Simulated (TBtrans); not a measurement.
# Biphenyldithiol between adatoms on two Al(111) faces, 3 x 3 cell: one junction, two ways to compute it

The conductance of biphenyldithiol between adatoms on two Al(111) faces, 3 x 3 cell, counted for one cell of the surface net, at zero bias, for electrons of each energy, on one geometry (PBE, SIESTA), by DZP basis; SZP basis. SZ, SZP and DZP are atomic-orbital bases of growing size. The atoms stand where they were built, without relaxation. Both spins are treated alike.

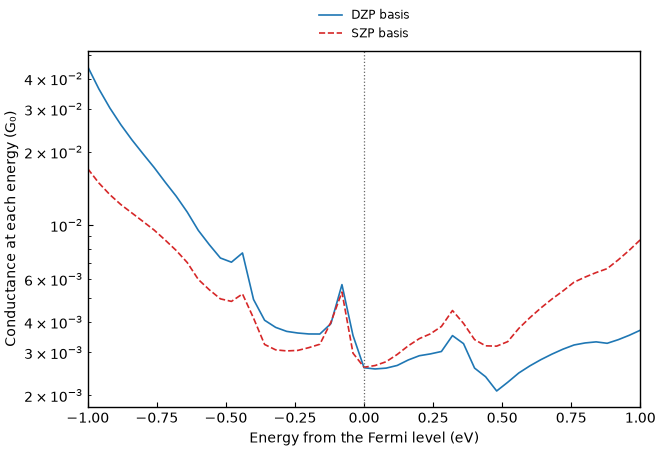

| run | conductance at the Fermi level (G₀ = 2e²/h) |
| --- | --- |
| DZP basis | 0.00260 |
| SZP basis | 0.00261 |

At the Fermi level the conductances lie within 1 % of each other. Elsewhere in the window they part by up to a factor of 2.6. Peaks and dips narrower than the step between energies can be missed or misdrawn.

Measured cost of this study's runs, whether or not they are used above (TBtrans, transmission, PBE, Al37H4C6S, 96 atoms, k-mesh 4×4×2, transverse mesh 4×4), all on 4 MPI ranks of Arm Neoverse V1, shared host:

| basis | wall time |
| --- | --- |
| DZP | 10 min |
| SZP | 3.5 min |

Each time is that of one step. Some steps read the files of earlier runs, which need not all be listed here.
